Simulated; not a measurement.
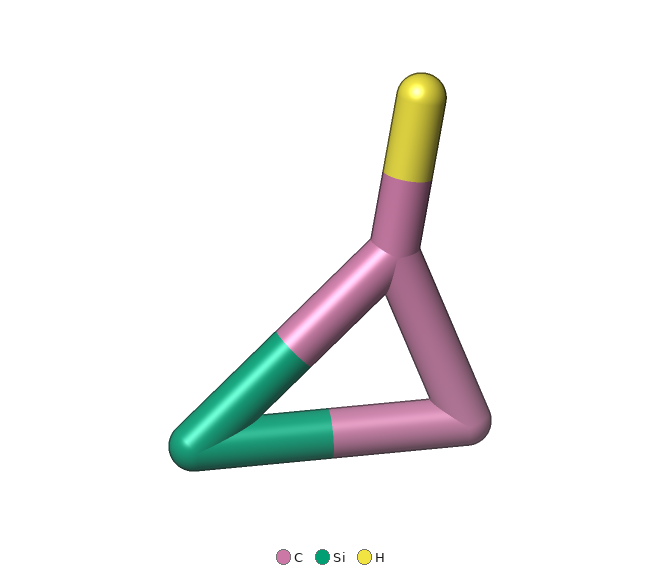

State: neutral, doublet. Computed geometry: PBE0-D4/def2-TZVP optimisation. No frequency run is at hand to confirm it as a minimum. Method: UKS PBE0-D4/def2-TZVPP.

Question: Give the HOMO energy (Kohn–Sham orbital) at this level.

Answer: −6.16 eV.

Question: What is the ⟨S²⟩ of the determinant?

Answer: 0.759.

The PBE0-D4/def2-TZVPP run behind this (4 atoms in its input) took 2 s (wall time) on 2 threads of Arm Neoverse V1. The host was shared, and the program was a development build.
